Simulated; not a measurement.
# Electronic density of states of glassy 57SiO₂-36ZnO-7P₂O₅ (mol %)

Glassy 57SiO₂-36ZnO-7P₂O₅ (mol %). The cell has 128 atoms. It was melted and quenched with a classical force field, then relaxed with the functional used here. A revPBE calculation by the program (a plane-wave cutoff of 420 eV and the Γ point alone). The curves show what each element contributes.

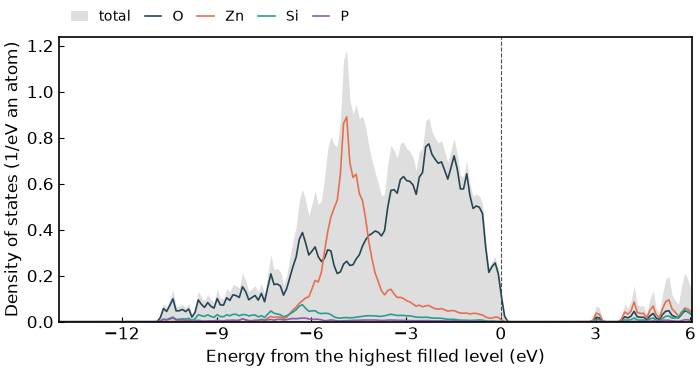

The gap between the highest filled and the lowest empty level is 3.1 eV. Only the Γ point was run; other k-points may narrow this a little. The uppermost 1.5 eV of filled states are almost all O p. The coloured curves come from projections on atomic orbitals, which miss part of the empty states. The lone peak at 3.1 eV is a single level: the Γ point catches only the bottom of that band, and more k-points would fill the empty stretch above it. Gaps from revPBE are as a rule too small. This cell is one sample of the disorder; single levels at the edges of the gap, and with them its width, differ from sample to sample.

Run time: 21 s on 4 threads of Intel Xeon 6975P-C (Granite Rapids), shared host (SCF and DOS, revPBE, Zn16Si25P6O81, 128 atoms, k-mesh 1×1×1, cutoff 420 eV).
